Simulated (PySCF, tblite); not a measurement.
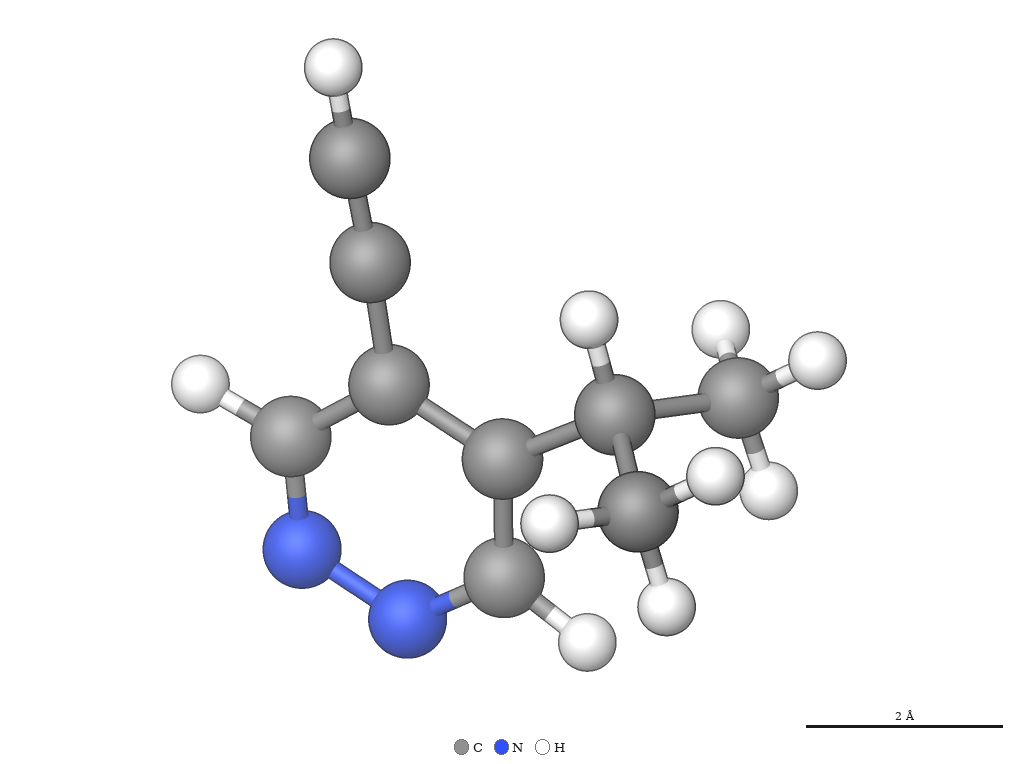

Every bond is drawn as one stick, whatever its order.

The computed structure is the end point of a GFN2-xTB optimisation. A GFN2-xTB frequency run at this geometry shows a minimum.

Description:

It has 21 atoms: 9 carbon, 10 hydrogen and 2 nitrogen (C₉H₁₀N₂). SMILES: `C#Cc1cnncc1C(C)C`. Independent rings (smallest set): 1 of 6 members, 1 of them aromatic. Among its groups: alkyne. This geometry has Cs symmetry. Coordination: 2 C linear; 4 C trigonal planar; 2 N bent; 3 C tetrahedral.

More results for the same structure follow; atom numbers are the same in all pictures, views and colours differ.

**Electronic properties**

A GFN2-xTB frequency run at this geometry shows a minimum. Level of theory: PBE0/pcSseg-1, gas phase (PySCF 2.14.0).

Give the HOMO–LUMO gap at this level.

Answer. 4.80 eV.

Give the HOMO energy (Kohn–Sham orbital) at this level.

Answer. −6.68 eV.

Give the dipole moment at this level.

Answer. 4.80 D.

**Ring current**

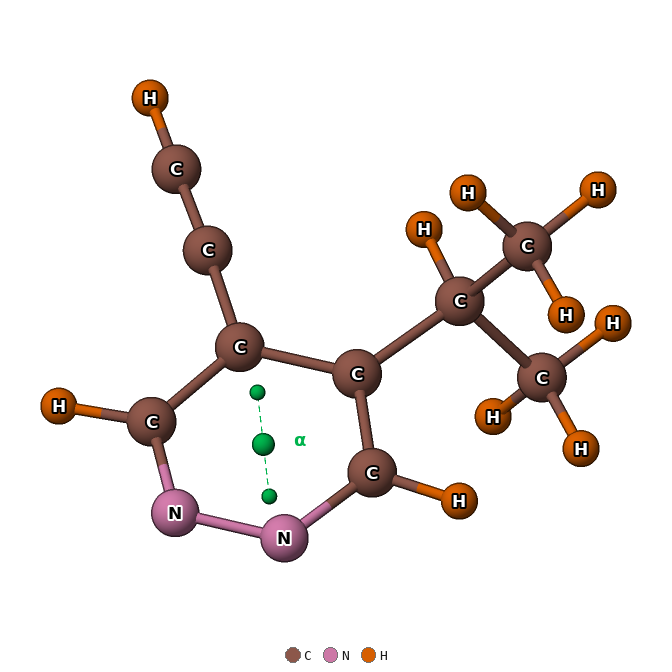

The small points mark where nucleus-independent chemical shifts (NICS) were computed: at the centre of each lettered ring and 1 Å above and below it. A GFN2-xTB frequency run at this geometry shows a minimum. Properties computed with GIAO PBE0/pcSseg-1 NMR shielding, non-relativistic, gas phase (PySCF 2.14.0).

Give NICS(0), NICS(1) and the out-of-plane component NICS(1)zz for each ring (means of the two sides).

| ring | members | NICS(0) | NICS(1) | NICS(1)zz |
| --- | --- | --- | --- | --- |
| α | C4N2 | −5.5 | −11.0 | −25.6 |

Values in ppm.

What do the values say about the ring currents?

Answer. Ring α: diatropic, as in an aromatic ring. NICS is one index among several.

**NMR shielding**

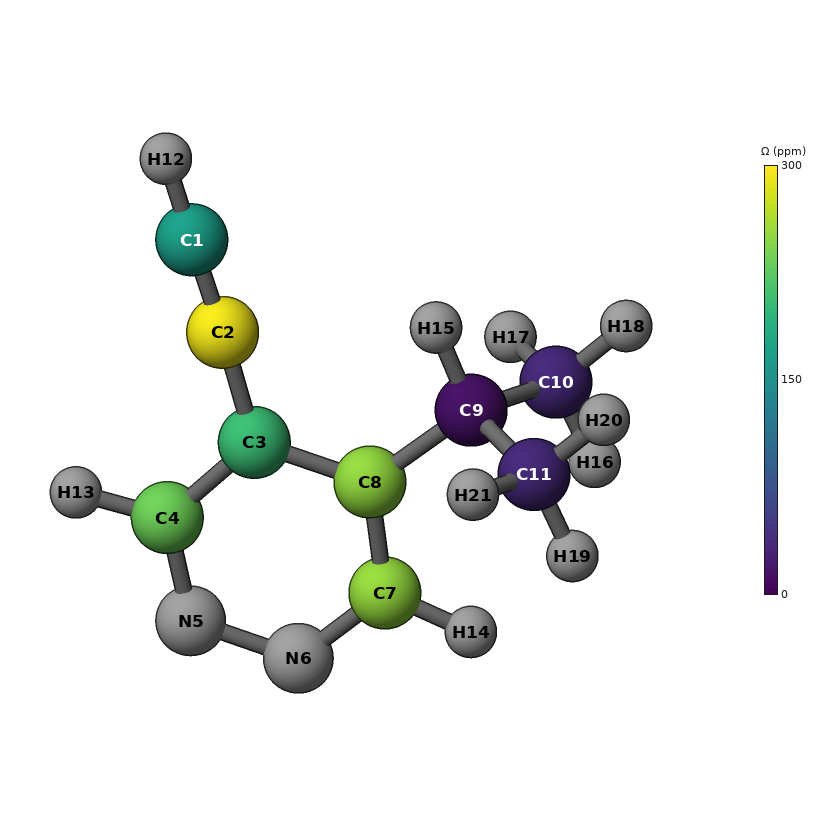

The C atoms are coloured by the span of their shielding tensor. A GFN2-xTB frequency run at this geometry shows a minimum. Level of theory: GIAO PBE0/pcSseg-1 NMR shielding, non-relativistic, gas phase (PySCF 2.14.0). Principal shieldings σ11 ≤ σ22 ≤ σ33, span Ω = σ33 − σ11, skew κ = 3(σiso − σ22)/Ω.

Which C atom has the most anisotropic shielding?

Answer. C2, with a span of 294 ppm.

Give the shielding tensors of the C atoms.

| atom | σ11 | σ22 | σ33 | σiso | Ω | κ |
| --- | --- | --- | --- | --- | --- | --- |
| C1 | 28.6 | 38.8 | 197.0 | 88.1 | 168.3 | 0.88 |
| C2 | 3.7 | 9.1 | 297.2 | 103.3 | 293.5 | 0.96 |
| C3 | −39.3 | 66.0 | 166.0 | 64.3 | 205.3 | −0.03 |
| C4 | −93.5 | 42.1 | 139.8 | 29.5 | 233.3 | −0.16 |
| C7 | −98.6 | 45.4 | 153.7 | 33.5 | 252.2 | −0.14 |
| C8 | −72.5 | −7.0 | 179.3 | 33.3 | 251.8 | 0.48 |
| C9 | 146.3 | 151.1 | 161.7 | 153.0 | 15.4 | 0.38 |
| C10, C11 | 147.2 | 153.6 | 183.7 | 161.5 | 36.5 | 0.65 |

Shieldings and span in ppm.

**Charges**

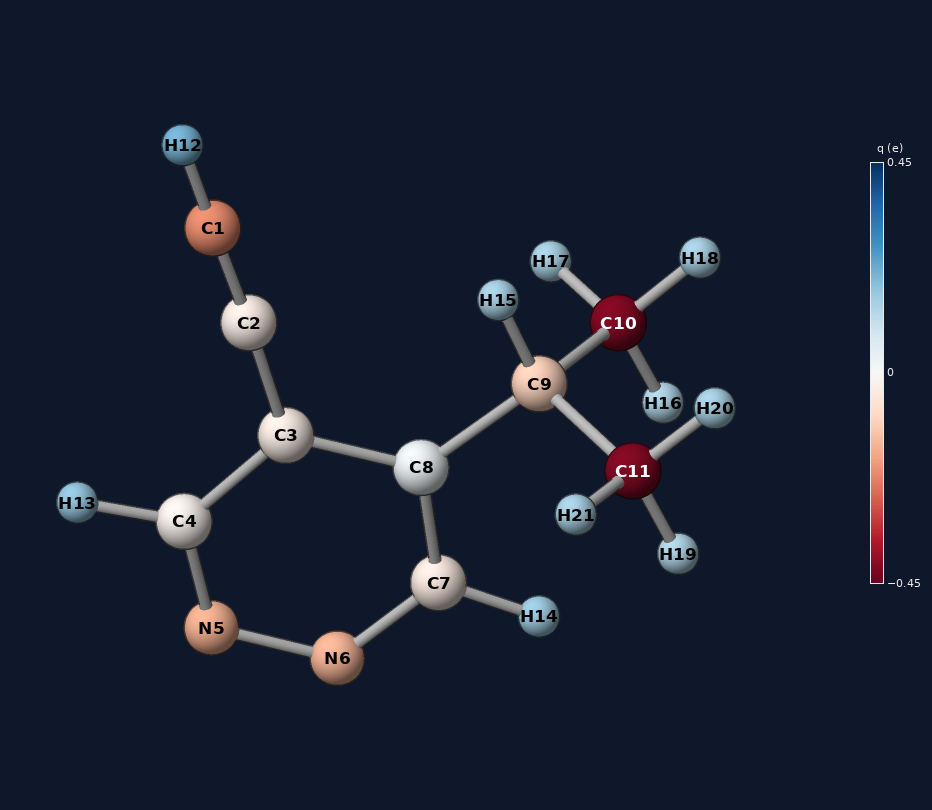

Atoms are coloured by their IAO charges. A GFN2-xTB frequency run at this geometry shows a minimum. Level of theory: PBE0/pcSseg-1, gas phase (PySCF 2.14.0).

Give the IAO charges atom by atom.

```tsv
atom	value (e)
C1	−0.21
C2	−0.03
C3	−0.03
C4	−0.02
N5	−0.16
N6	−0.15
C7	−0.04
C8	0.02
C9	−0.10
C10	−0.41
C11	−0.41
H12	0.21
H13	0.17
H14	0.16
H15	0.15
H16	0.14
H17	0.15
H18	0.14
H19	0.14
H20	0.14
H21	0.15
```

One of the runs behind this, the PBE0/pcSseg-1 NMR shielding run (21 atoms in its input), took 2.4 min of wall time on one thread (processor not recorded).
